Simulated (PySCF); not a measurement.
C6H5F2N

| atom | x (Å) | y (Å) | z (Å) |
| --- | --- | --- | --- |
| F | 2.6243 | -1.2357 | -0.4435 |
| C | 2.1891 | 0.0065 | -0.1082 |
| F | 2.6951 | 0.2506 | 1.1286 |
| C | 0.6821 | 0.0656 | -0.0956 |
| C | -0.0530 | -0.7728 | 0.7326 |
| C | -1.4348 | -0.6700 | 0.6990 |
| C | -2.0143 | 0.2568 | -0.1524 |
| C | -1.1826 | 1.0438 | -0.9365 |
| N | 0.1347 | 0.9534 | -0.9116 |
| H | 2.6238 | 0.7300 | -0.8116 |
| H | 0.4494 | -1.4773 | 1.3764 |
| H | -2.0460 | -1.3013 | 1.3267 |
| H | -3.0855 | 0.3679 | -0.2084 |
| H | -1.5830 | 1.7819 | -1.6177 |

Geometry: GFN2-xTB.

Level of theory: PySCF 2.14.0, PBE0/def2-SVPD, SCF density, gas phase.

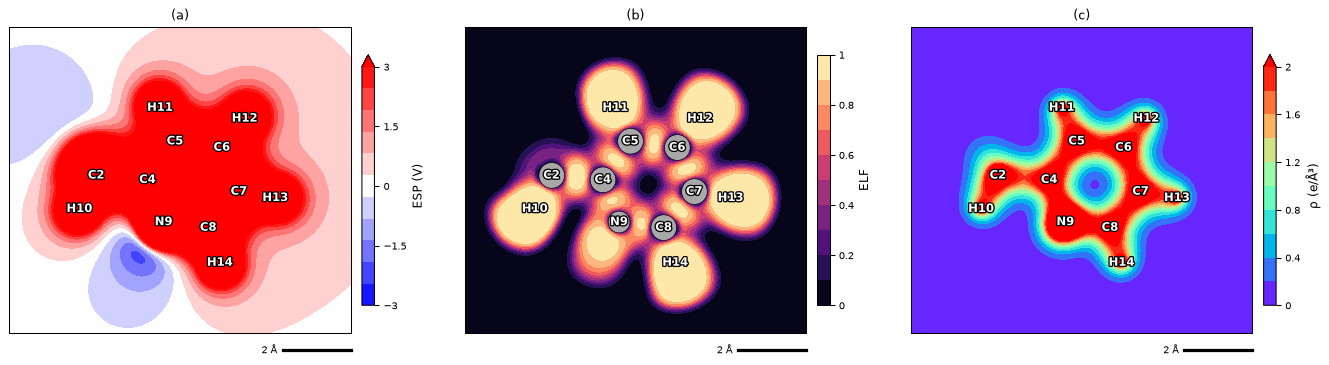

Figure 1. (a) molecular electrostatic potential; (b) electron localisation function; (c) total electron density on the plane of atoms C4, C5 and C6. Grey discs cover the atomic cores in the ELF map.

> Read the bonding off the picture.

Atoms in the plane: C, N and H. C–N (1.32 Å): ρ at the midpoint is about 2.5 e/Å³; the ELF peaks at about 0.90 between the atoms, as expected for a covalent bond. C–C (1.39 Å): the density is about 2.1 e/Å³ at the midpoint; the ELF peaks at about 0.95 between the atoms (a covalent bond). C–H (1.08 Å): the density is about 2 e/Å³ at the midpoint; the ELF climbs to about 1 towards the hydrogen, as it does in any bond to H: a covalent bond by its length. C–C (1.51 Å): ρ is about 1.8 e/Å³ halfway; the ELF peaks at about 1 between the atoms (a shared electron pair). The ELF also peaks beside N9, away from the bonds: lone-pair regions. In this plane, outside the dense part of the molecule, the potential is most negative (−2.1 V) near N9.

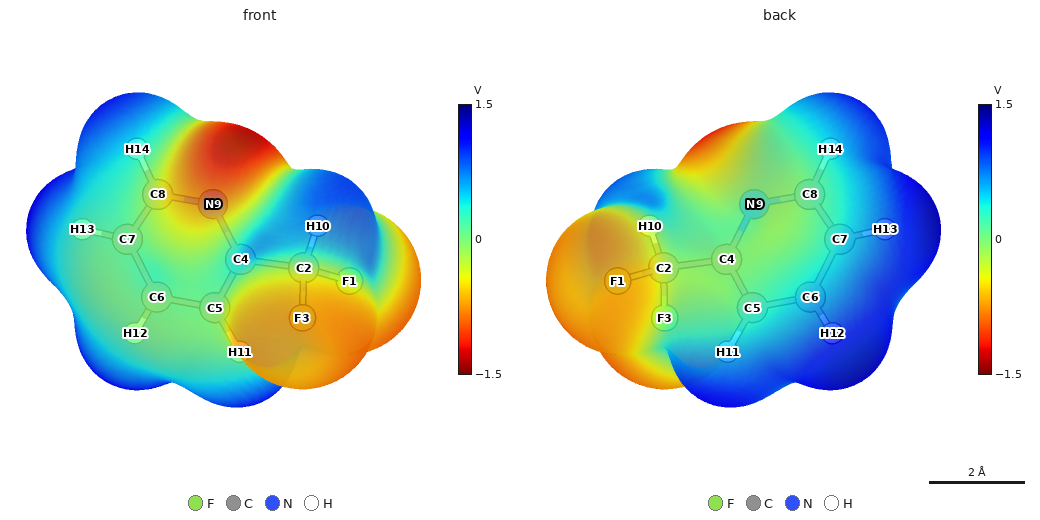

Figure 2. The molecular electrostatic potential painted on the density surface at 0.002 e/bohr³, seen from the front and from behind; red is negative and blue positive.

> Which sites attract a positive test charge, and which a negative one?

A positive charge is drawn to the negative regions and a negative charge to the positive ones. The most negative region (about −1.3 V) lies over N9, the most positive (about +1.3 V) over H12 and H13. N9 is a likely acceptor of a hydrogen bond.

> What dipole moment does the calculation give?

Its dipole moment is 3.20 D.

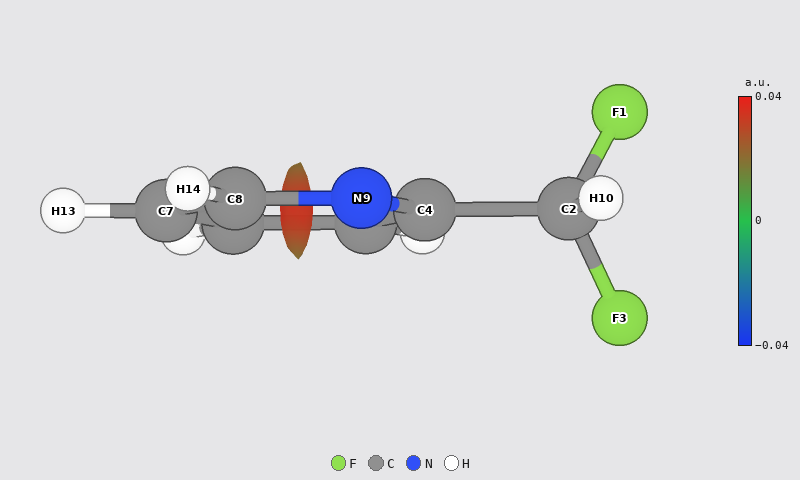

Figure 3. Non-covalent interaction (NCI) plot: the surface where the reduced density gradient is 0.5, for densities under 0.05 a.u., coloured by sign(λ₂)ρ; seen from one side.

> Identify the weak interactions.

Inside the ring or cage of C4, C5, C6, C7, C8 and N9: steric crowding (red).

Timing: the TDDFT PBE0/def2-SVPD run behind this (14 atoms in its input) took 1.8 min of wall time on one thread (processor not recorded).
